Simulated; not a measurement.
**CH$_{3}$AlS$_{2}$: geometry relaxation (part 2 of 2)**

The same run, continued: CH$_{3}$AlS$_{2}$; RKS PBE-D4/def2-SVP.

Geometry of the input (Å):
```
S  -2.6448  0.2067  -0.1843
Al -0.4876  0.1285  -0.0977
C  1.1717  -0.6229  0.4564
S  1.3863  0.9380  -0.6416
H  -2.6226  1.3067  -0.9596
H  -3.6178  -0.1404  0.7003
H  1.5880  -0.4608  1.4474
```

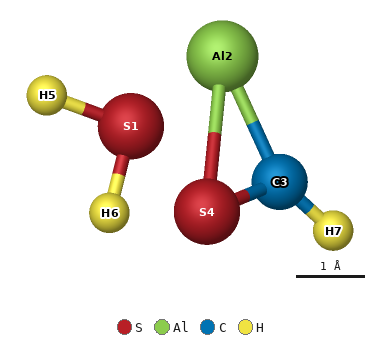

Fig. 1: The geometry at step 19 of the log (ball-and-stick view, seen at a tilt; atoms are numbered from 1 in the order of the input).

Trajectory as extended XYZ, continued
```
7
Properties=species:S:1:pos:R:3:forces:R:3 step=7 energy=-29327.85677
S    -2.8049   -0.0141   -0.1506   -0.5892  -0.9149   0.7583
Al   -0.2602   -0.3793   -1.0352    0.4769  -0.0840  -0.1074
C     1.0849   -0.2228    0.5221    0.3153  -0.3161   0.5115
S     1.7523    1.0566   -0.2938   -0.0174   0.1425   0.0438
H    -2.8148    1.2161   -0.6459   -0.1301   0.8608  -0.3133
H    -3.7791    0.2546    0.8396    0.3649   0.1232  -0.2867
H     1.5949   -0.5553    1.4847   -0.4203   0.1884  -0.6062
7
Properties=species:S:1:pos:R:3:forces:R:3 step=8 energy=-29327.94516
S    -2.8122    0.0174   -0.0522    0.5396  -0.3124  -0.7388
Al   -0.1295   -0.4838   -1.1295    0.1686   0.1039  -0.2079
C     1.1319   -0.2838    0.4579    0.4261   0.2244   0.8414
S     1.6880    1.1620   -0.1525   -0.2741  -0.2822  -0.1041
H    -2.9529    1.1829   -0.7459   -0.0495  -0.0923   0.0931
H    -3.7137    0.3488    0.8817   -0.5559   0.3962   0.6816
H     1.5616   -0.5879    1.4615   -0.2549  -0.0375  -0.5653
7
Properties=species:S:1:pos:R:3:forces:R:3 step=9 energy=-29327.83179 accepted=F
S    -2.9032   -0.0606   -0.0972   -1.1034   0.9979   1.2098
Al   -0.0072   -0.5178   -1.2536    0.2871   0.3084   0.5013
C     1.1583   -0.2708    0.4797    0.6925   0.2761   0.3963
S     1.7153    1.2156   -0.0874   -0.5525  -0.9074   0.1125
H    -3.0869    1.1198   -0.7562    0.1721  -0.1576  -0.2121
H    -3.7249    0.5228    0.9687    1.0587  -0.8709  -1.0614
H     1.6218   -0.6532    1.4669   -0.5545   0.3535  -0.9464
7
Properties=species:S:1:pos:R:3:forces:R:3 step=10 energy=-29328.00157
S    -2.8694   -0.0265   -0.1006   -0.1518  -0.0193   0.1916
Al   -0.0887   -0.4688   -1.1613    0.1056   0.0739  -0.0420
C     1.1354   -0.2735    0.4745    0.2066  -0.2885   0.7589
S     1.6733    1.1632   -0.1361   -0.0734   0.1506  -0.1848
H    -2.9788    1.1570   -0.7577   -0.0093   0.0324  -0.0397
H    -3.6738    0.4138    0.9382    0.1962  -0.0177  -0.1416
H     1.5753   -0.6095    1.4638   -0.2740   0.0687  -0.5423
7
Properties=species:S:1:pos:R:3:forces:R:3 step=11 energy=-29328.02450
S    -2.8407   -0.0519   -0.0762   -0.1204   0.0811   0.1298
Al   -0.0951   -0.4397   -1.1828    0.0643   0.0230  -0.0566
C     1.0998   -0.2784    0.4728    0.1495  -0.0839   0.4429
S     1.6059    1.1900   -0.1055   -0.0856   0.0024  -0.0563
H    -2.9382    1.0990   -0.7955   -0.0289  -0.0287  -0.0001
H    -3.5949    0.4706    0.9618    0.1785  -0.0416  -0.1272
H     1.5365   -0.6339    1.4464   -0.1573   0.0478  -0.3325
7
Properties=species:S:1:pos:R:3:forces:R:3 step=12 energy=-29328.04732
S    -2.8050   -0.0519   -0.0680   -0.1119   0.1900   0.0551
Al   -0.0724   -0.4376   -1.2149    0.0211   0.0215  -0.0053
C     1.0643   -0.2861    0.4864    0.0798   0.1637  -0.0547
S     1.5240    1.2203   -0.0540   -0.1129  -0.2003   0.0789
H    -2.9888    1.0495   -0.8561    0.0024  -0.1405   0.1002
H    -3.4667    0.5309    0.9991    0.1650  -0.0508  -0.1571
H     1.5178   -0.6694    1.4284   -0.0435   0.0165  -0.0170
7
Properties=species:S:1:pos:R:3:forces:R:3 step=13 energy=-29328.05484
S    -2.7536   -0.0639   -0.0671   -0.1666   0.2670   0.2720
Al   -0.0562   -0.4385   -1.2690    0.0673  -0.0175  -0.0766
C     1.0513   -0.3160    0.4572   -0.1930   0.4845   0.0065
S     1.3948    1.2559    0.0073   -0.0586  -0.4022   0.1036
H    -3.0041    0.9976   -0.8894    0.0246  -0.1072   0.0966
H    -3.2832    0.5952    1.0407    0.2060  -0.1738  -0.3525
H     1.4242   -0.6745    1.4413    0.1203  -0.0507  -0.0496
7
Properties=species:S:1:pos:R:3:forces:R:3 step=14 energy=-29328.05841
S    -2.6909   -0.0825   -0.0595   -0.1364   0.2603   0.2054
Al   -0.0623   -0.4273   -1.3155   -0.0581   0.0272   0.1966
C     0.8868   -0.2814    0.5055    0.6033   0.0967  -0.0379
S     1.3052    1.2760    0.0509   -0.1717  -0.3360   0.1513
H    -2.9847    0.9354   -0.9216   -0.0229  -0.0799   0.1341
H    -3.0949    0.6482    1.0549    0.2035  -0.1834  -0.3878
H     1.4141   -0.7127    1.4062   -0.4178   0.2152  -0.2616
7
Properties=species:S:1:pos:R:3:forces:R:3 step=15 energy=-29328.09179
S    -2.6748   -0.0948   -0.0902   -0.1152   0.2526   0.2921
Al   -0.1018   -0.4228   -1.2981    0.0827  -0.0186  -0.0086
C     0.8992   -0.2907    0.4913    0.1482   0.1485   0.0550
S     1.2607    1.2856    0.0823   -0.0786  -0.1963   0.0675
H    -3.0253    0.9260   -0.9251    0.0245  -0.0714   0.0717
H    -2.9553    0.6594    1.0421    0.1051  -0.1782  -0.3092
H     1.3706   -0.7069    1.4186   -0.1667   0.0634  -0.1685
7
Properties=species:S:1:pos:R:3:forces:R:3 step=16 energy=-29328.10349
S    -2.6311   -0.1016   -0.0629   -0.1229   0.2213   0.2110
Al   -0.0944   -0.4380   -1.3389    0.0966   0.0175  -0.0055
C     0.8755   -0.2999    0.4650    0.0434   0.2031   0.1814
S     1.1479    1.3101    0.1297   -0.0380  -0.2306  -0.0023
H    -2.9878    0.8929   -0.9261    0.0098  -0.0665   0.0782
H    -2.8483    0.7045    1.0435    0.1035  -0.1722  -0.2648
H     1.3114   -0.7122    1.4104   -0.0923   0.0275  -0.1980
7
Properties=species:S:1:pos:R:3:forces:R:3 step=17 energy=-29328.11539
S    -2.6129   -0.1182   -0.0576   -0.0861   0.2601   0.2609
Al   -0.0838   -0.4344   -1.3698    0.0784   0.0364   0.0201
C     0.8268   -0.2925    0.4642    0.0686   0.1689   0.1926
S     1.0911    1.3255    0.1628   -0.0399  -0.2256  -0.0190
H    -3.0058    0.8609   -0.9232    0.0107  -0.0566   0.0846
H    -2.6924    0.7334    1.0344    0.0719  -0.2252  -0.3335
H     1.2502   -0.7188    1.4101   -0.1035   0.0418  -0.2057
7
Properties=species:S:1:pos:R:3:forces:R:3 step=18 energy=-29328.12699
S    -2.6023   -0.1480   -0.0498    0.0233   0.3774   0.4154
Al   -0.0699   -0.4110   -1.4060    0.0619   0.0329   0.0581
C     0.7631   -0.2748    0.4660    0.0878   0.1181   0.1312
S     1.0757    1.3374    0.1786   -0.0640  -0.2091  -0.0061
H    -3.0346    0.8235   -0.9037   -0.0030  -0.0233   0.0672
H    -2.5023    0.7462    1.0138   -0.0146  -0.3567  -0.4817
H     1.1434   -0.7176    1.4221   -0.0913   0.0607  -0.1841
7
Properties=species:S:1:pos:R:3:forces:R:3 step=19 energy=-29328.14577
S    -2.5460   -0.1496   -0.0384   -0.0718   0.0635  -0.0013
Al   -0.0507   -0.3820   -1.4239    0.0307   0.0020  -0.0171
C     0.7158   -0.2692    0.4739   -0.0152  -0.0121   0.0016
S     1.0359    1.3407    0.2105    0.0154  -0.0193   0.0323
H    -3.1236    0.7713   -0.8668    0.0539  -0.0646   0.0852
H    -2.3196    0.7787    0.9394   -0.0022  -0.0082  -0.0667
H     1.0614   -0.7342    1.4262   -0.0108   0.0388  -0.0341
7
Properties=species:S:1:pos:R:3:forces:R:3 step=20 energy=-29328.14815
S    -2.5269   -0.1574    0.0119   -0.0351  -0.0854  -0.0531
Al   -0.0527   -0.3171   -1.4436    0.0070  -0.0148  -0.0032
C     0.6861   -0.2818    0.4653    0.1009  -0.0096   0.0916
S     1.0462    1.3276    0.2671   -0.0128   0.1267  -0.0669
H    -3.1674    0.6738   -0.8554   -0.0330   0.0140  -0.0048
H    -2.2391    0.8645    0.8617    0.0279   0.0813   0.0527
H     1.0270   -0.7537    1.4138   -0.0549  -0.1122  -0.0163
7
Properties=species:S:1:pos:R:3:forces:R:3 step=21 energy=-29328.14489 accepted=F
S    -2.5339   -0.1568    0.0166    0.0376   0.1562   0.1478
Al   -0.0364   -0.2939   -1.4480    0.0447  -0.0022  -0.0980
C     0.7206   -0.2939    0.4549   -0.0900   0.1100   0.2531
S     1.0577    1.3264    0.2988   -0.0008   0.0213  -0.0932
H    -3.2467    0.6347   -0.8355    0.0414  -0.0122   0.0118
H    -2.1914    0.9073    0.8116   -0.0710  -0.1463  -0.1265
H     1.0033   -0.7681    1.4224    0.0381  -0.1268  -0.0950
7
Properties=species:S:1:pos:R:3:forces:R:3 step=22 energy=-29328.15130
S    -2.5408   -0.1549    0.0062    0.0033   0.0687   0.0455
Al   -0.0399   -0.3168   -1.4378   -0.0019  -0.0064  -0.0187
C     0.7012   -0.2796    0.4723    0.0319  -0.0106   0.0278
S     1.0545    1.3319    0.2736   -0.0078   0.0461  -0.0116
H    -3.2111    0.6676   -0.8510    0.0248  -0.0159   0.0285
H    -2.2261    0.8784    0.8438   -0.0276  -0.0482  -0.0651
H     1.0354   -0.7709    1.4137   -0.0226  -0.0337  -0.0064
7
Properties=species:S:1:pos:R:3:forces:R:3 step=23 energy=-29328.15248
S    -2.5478   -0.1526    0.0297    0.0107  -0.0026  -0.0028
Al   -0.0373   -0.3110   -1.4398   -0.0126   0.0056  -0.0046
C     0.7074   -0.2821    0.4691    0.0158   0.0063   0.0119
S     1.0388    1.3372    0.2906   -0.0054  -0.0177   0.0036
H    -3.2081    0.6466   -0.8542   -0.0054  -0.0013   0.0016
H    -2.2187    0.9069    0.8222    0.0001   0.0052  -0.0063
H     1.0390   -0.7892    1.4033   -0.0032   0.0045  -0.0036
7
Properties=species:S:1:pos:R:3:forces:R:3 step=24 energy=-29328.15274
S    -2.5397   -0.1491    0.0494    0.0164   0.1065   0.0090
Al   -0.0339   -0.2903   -1.4440   -0.0235   0.0072   0.0064
C     0.7039   -0.2884    0.4685    0.0332   0.0258   0.0104
S     1.0317    1.3351    0.3192   -0.0094  -0.0261  -0.0051
H    -3.2381    0.6056   -0.8477    0.0221  -0.0285   0.0355
H    -2.1884    0.9511    0.7810   -0.0316  -0.0764  -0.0583
H     1.0376   -0.8082    1.3945   -0.0073  -0.0085   0.0020
7
Properties=species:S:1:pos:R:3:forces:R:3 step=25 energy=-29328.15309
S    -2.5341   -0.1459    0.0455    0.0064   0.0487   0.0048
Al   -0.0320   -0.2926   -1.4436   -0.0183   0.0112   0.0012
C     0.7081   -0.2895    0.4682    0.0145   0.0244   0.0167
S     1.0318    1.3347    0.3193   -0.0032  -0.0279  -0.0052
H    -3.2425    0.6055   -0.8448    0.0103  -0.0187   0.0082
H    -2.1982    0.9533    0.7815   -0.0082  -0.0338  -0.0230
H     1.0402   -0.8096    1.3948   -0.0015  -0.0039  -0.0027
7
Properties=species:S:1:pos:R:3:forces:R:3 step=26 energy=-29328.15341
S    -2.5254   -0.1424    0.0520   -0.0041   0.0079   0.0020
Al   -0.0437   -0.2813   -1.4354   -0.0105   0.0003  -0.0361
C     0.7072   -0.2904    0.4688   -0.0049  -0.0176   0.0166
S     1.0315    1.3331    0.3292    0.0118   0.0248   0.0026
H    -3.2458    0.5856   -0.8470    0.0000  -0.0069   0.0006
H    -2.1945    0.9711    0.7656   -0.0016  -0.0014  -0.0012
H     1.0440   -0.8199    1.3875    0.0092  -0.0070   0.0155
7
Properties=species:S:1:pos:R:3:forces:R:3 step=27 energy=-29328.15358
S    -2.5238   -0.1367    0.0595   -0.0057   0.0073  -0.0035
Al   -0.0435   -0.2727   -1.4335   -0.0137   0.0034  -0.0157
C     0.7093   -0.2932    0.4715    0.0152  -0.0199  -0.0072
S     1.0350    1.3312    0.3418    0.0044   0.0099   0.0084
H    -3.2605    0.5658   -0.8469    0.0023  -0.0087   0.0013
H    -2.1996    0.9943    0.7477    0.0028   0.0001   0.0019
H     1.0565   -0.8329    1.3809   -0.0053   0.0080   0.0150
7
Properties=species:S:1:pos:R:3:forces:R:3 step=28 energy=-29328.15321 accepted=F
S    -2.5208   -0.1289    0.0770   -0.0232   0.1277  -0.0038
Al   -0.0435   -0.2509   -1.4346    0.0105   0.0097  -0.0006
C     0.7224   -0.3007    0.4685   -0.0223   0.0255   0.0152
S     1.0429    1.3279    0.3673   -0.0046  -0.0523  -0.0015
H    -3.2910    0.5238   -0.8443    0.0610  -0.0413   0.0630
H    -2.1966    1.0379    0.7120   -0.0294  -0.0895  -0.0536
H     1.0600   -0.8533    1.3749    0.0080   0.0202  -0.0188
7
Properties=species:S:1:pos:R:3:forces:R:3 step=29 energy=-29328.15376
S    -2.5204   -0.1335    0.0716   -0.0120   0.0304  -0.0120
Al   -0.0451   -0.2599   -1.4362    0.0030   0.0058   0.0057
C     0.7140   -0.2963    0.4687   -0.0006  -0.0015  -0.0022
S     1.0415    1.3292    0.3523   -0.0014  -0.0172   0.0019
H    -3.2680    0.5428   -0.8470    0.0115  -0.0153   0.0188
H    -2.2015    1.0156    0.7333   -0.0019  -0.0155  -0.0089
H     1.0528   -0.8422    1.3781    0.0014   0.0134  -0.0033
7
Properties=species:S:1:pos:R:3:forces:R:3 step=30 energy=-29328.15379
S    -2.5212   -0.1332    0.0706   -0.0081   0.0240  -0.0041
Al   -0.0450   -0.2572   -1.4350    0.0047   0.0044   0.0000
C     0.7151   -0.2965    0.4695   -0.0051  -0.0031  -0.0008
S     1.0450    1.3285    0.3543   -0.0024  -0.0134   0.0020
H    -3.2749    0.5400   -0.8450    0.0121  -0.0120   0.0129
H    -2.1996    1.0174    0.7280   -0.0029  -0.0117  -0.0063
H     1.0538   -0.8434    1.3784    0.0018   0.0117  -0.0036
```

Key numbers

| quantity | value |
| --- | --- |
| outcome | converged |
| total energy | −29328.1538 eV |
| mean-field energy | −29327.9439 eV |
| dispersion energy | −0.2099 eV |
| SCF solution under orbital rotations | stable |
| largest force (length of the vector) at the end | 0.026 eV/Å |
| dipole moment | 2.94 D |
| hardware | 2 threads of AMD EPYC, 23 GiB of memory available, shared host |
| wall time | 39 s (CPU time 72 s) |
| peak memory | 0.17 GiB |
